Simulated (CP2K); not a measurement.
# CH4AlIn (SMILES [CH2]1[AlH][InH]1) at PM6

Aim: the vertical electron affinity of CH4AlIn at PM6, from 2 runs. 

The calculation is run with CP2K 2026.2.

3 further runs of the same task are left out: 1 that didn't finish, 2 set aside as unsound or not needed.

**1. The system as given**

CH4AlIn has 7 atoms, charge 0, and is taken as a singlet. SMILES: `[CH2]1[AlH][InH]1`. The coordinates come from a PBE0-D4/def2-TZVP relaxation.

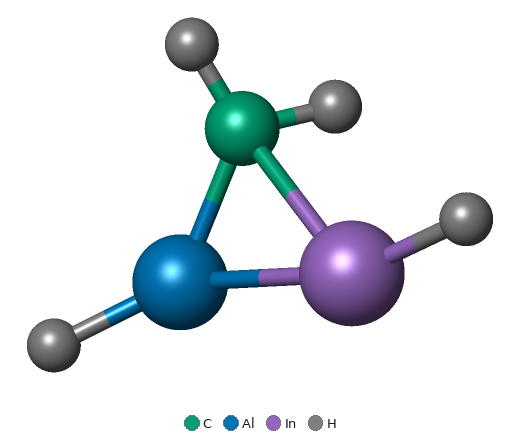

The structure, seen from a chosen angle (carbon teal, aluminium blue, indium purple, hydrogen grey).

**2. A single-point energy at PM6**

Contents of molecule.inp:

```
&GLOBAL
  PROJECT_NAME molecule
  RUN_TYPE ENERGY
  PRINT_LEVEL MEDIUM
&END GLOBAL

&FORCE_EVAL
  METHOD QS
  &DFT
    CHARGE 0
    MULTIPLICITY 1
    &QS
      METHOD PM6
      EPS_DEFAULT 1.0E-10
      &SE
        &COULOMB
          CUTOFF [angstrom] 50
          RC_RANGE [angstrom] 0
        &END COULOMB
        &EXCHANGE
          CUTOFF [angstrom] 50
          RC_RANGE [angstrom] 0
        &END EXCHANGE
      &END SE
    &END QS
    ! isolated system
    &POISSON
      PERIODIC NONE
      POISSON_SOLVER ANALYTIC
    &END POISSON
    ! self-consistent field
    &SCF
      SCF_GUESS ATOMIC
      EPS_SCF 1.0E-07
      MAX_SCF 50
      &OT ON
        MINIMIZER DIIS
        PRECONDITIONER FULL_SINGLE_INVERSE
      &END OT
      &OUTER_SCF
        EPS_SCF 1.0E-07
        MAX_SCF 10
      &END OUTER_SCF
    &END SCF
    ! extra output
    &PRINT
      &MOMENTS
        PERIODIC F
        REFERENCE COM
        MAX_MOMENT 1
      &END MOMENTS
      &MO_CUBES
        NLUMO 5
        NHOMO -1
        WRITE_CUBE F
      &END MO_CUBES
      &HIRSHFELD OFF
      &END HIRSHFELD
    &END PRINT
  &END DFT
  &SUBSYS
    &CELL
      ABC [angstrom] 11 12.5 11.3
      PERIODIC NONE
    &END CELL
    &COORD
      C     -0.613000     0.132400    -0.657400
      Al    -0.455200     0.915100     1.037900
      In     1.229300    -0.924400     0.544100
      H     -0.896900    -0.927600    -0.754800
      H     -0.866200     0.635300    -1.593000
      H     -0.487600     2.358400     1.689000
      H      2.089500    -2.189200    -0.265800
    &END COORD
    &TOPOLOGY
      &CENTER_COORDINATES
      &END CENTER_COORDINATES
    &END TOPOLOGY
  &END SUBSYS
&END FORCE_EVAL
```

Launch:

```bash
$ OMP_NUM_THREADS=1 cp2k.psmp -i molecule.inp > molecule.out 2>&1
```

Output:

```text
CP2K| version string:                                       CP2K version 2026.2
[...]
 GLOBAL| Method name                                                        CP2K
[...]
 GLOBAL| Run type                                                         ENERGY
[...]
                             - Atoms:                                          7
[...]
                             - Spherical basis functions:                     21
[...]
 Number of electrons:                                                         14
[...]
     1 OT DIIS     0.80E-01    0.0     0.31235889        -7.6194799520 -7.62E+00
[...]
    16 OT DIIS     0.80E-01    0.0     0.00000010       -10.2937517575 -2.02E-12
  *** SCF run converged in    16 steps ***
  Core-core repulsion energy [eV]:                            449.18901184256464
  Core Hamiltonian energy [eV]:                              -442.29423964536653
  Two-electron integral energy [eV]:                         -574.00400518970150
  Electronic energy [eV]:                                    -729.29624224021723
  Total energy [eV]:                                         -280.10723039765264
  Atomic reference energy [eV]:                               283.26793892612392
  Heat of formation [kcal/mol]:                                72.88767597838057
[...]
 SE_DIPOLE| Moment [Debye]         -1.21777261       1.34807088      -1.09770371
 SE_DIPOLE| Derivative [a.u.]       0.00000000       0.00000000       0.00000000
 *** WARNING in qs_scf_post_se.F:140 :: Printing of MO cube files not ***
 *** implemented for Semi-Empirical method.                           ***
 ENERGY| Total FORCE_EVAL ( QS ) energy [hartree]            -10.293751757508053
[...]
```

Wall time 0.76 s (1 thread of Arm Neoverse V1, shared host); peak memory 0.14 GiB.

**3. The doublet anion at the same level**

Contents of gas.inp:

```
&GLOBAL
  PROJECT_NAME gas
  RUN_TYPE ENERGY
  PRINT_LEVEL MEDIUM
&END
&FORCE_EVAL
  METHOD QUICKSTEP
  &DFT
    CHARGE -1
    MULTIPLICITY 2
    UKS T
    &QS
      METHOD PM6
      EPS_DEFAULT 1.0E-10
      &SE
        &COULOMB
          CUTOFF [angstrom] 50
          RC_RANGE [angstrom] 0
        &END
        &EXCHANGE
          CUTOFF [angstrom] 50
          RC_RANGE [angstrom] 0
        &END
      &END
    &END
    &POISSON
      PERIODIC NONE
      POISSON_SOLVER ANALYTIC
    &END
    &SCF
      SCF_GUESS ATOMIC
      EPS_SCF 1.0E-07
      MAX_SCF 50
      &OT
        MINIMIZER DIIS
        PRECONDITIONER FULL_SINGLE_INVERSE
      &END
      &OUTER_SCF
        EPS_SCF 1.0E-07
        MAX_SCF 10
      &END
    &END
    &PRINT
      &MOMENTS
        PERIODIC F
        REFERENCE COM
        MAX_MOMENT 1
      &END
      &MO_CUBES
        NLUMO 5
        NHOMO -1
        WRITE_CUBE F
      &END
      &HIRSHFELD OFF
      &END
    &END
  &END
  &SUBSYS
    &CELL
      ABC 11 12.5 11.3
      PERIODIC NONE
    &END
    &COORD
      C     -0.613000     0.132400    -0.657400
      Al    -0.455200     0.915100     1.037900
      In     1.229300    -0.924400     0.544100
      H     -0.896900    -0.927600    -0.754800
      H     -0.866200     0.635300    -1.593000
      H     -0.487600     2.358400     1.689000
      H      2.089500    -2.189200    -0.265800
    &END
    &TOPOLOGY
      &CENTER_COORDINATES
      &END
    &END
  &END
&END
```

Launch:

```bash
$ OMP_NUM_THREADS=1 cp2k.psmp gas.inp > gas.out
```

Output:

```text
CP2K| version string:                                       CP2K version 2026.2
[...]
 GLOBAL| Method name                                                        CP2K
[...]
 GLOBAL| Run type                                                         ENERGY
[...]
                             - Atoms:                                          7
[...]
                             - Spherical basis functions:                     21
[...]
 Number of electrons:                                                          8
[...]
     1 OT DIIS     0.80E-01    0.0     0.14641348        -7.5999002985 -7.60E+00
[...]
    12 OT DIIS     0.80E-01    0.0     0.00000010       -10.2985034234 -1.30E-12
  *** SCF run converged in    12 steps ***
  Core-core repulsion energy [eV]:                            449.18901184256464
  Core Hamiltonian energy [eV]:                              -457.44704559281973
  Two-electron integral energy [eV]:                         -543.95699210261193
  Electronic energy [eV]:                                    -729.42554164412570
  Total energy [eV]:                                         -280.23652980156112
  Atomic reference energy [eV]:                               283.26793892612392
  Heat of formation [kcal/mol]:                                69.90596065367241
[...]
 SE_DIPOLE| Moment [Debye]         -3.39552162       3.89393805       1.61451181
 SE_DIPOLE| Derivative [a.u.]       0.00000000       0.00000000       0.00000000
 *** WARNING in qs_scf_post_se.F:140 :: Printing of MO cube files not ***
 *** implemented for Semi-Empirical method.                           ***
 ENERGY| Total FORCE_EVAL ( QS ) energy [hartree]            -10.298503423376649
[...]
```

It took 1.8 s on 1 thread of Arm Neoverse V1, shared host; peak memory 0.14 GiB.

**4. Outcome**

Level: PM6.

| quantity | value |
| --- | --- |
| singlet CH4AlIn: total energy | -10.29375 Eh |
| singlet CH4AlIn: dipole moment | 2.12 D |
| singlet CH4AlIn: heat of formation | 72.9 kcal/mol |
| doublet anion: total energy | -10.29850 Eh |
| doublet anion: heat of formation | 69.9 kcal/mol |
| vertical electron affinity (to the doublet anion) | 0.129 eV |

At fixed nuclei the extra electron is bound by 0.13 eV (12.5 kJ/mol). A minimal valence basis can't be trusted even for the sign of an electron affinity.
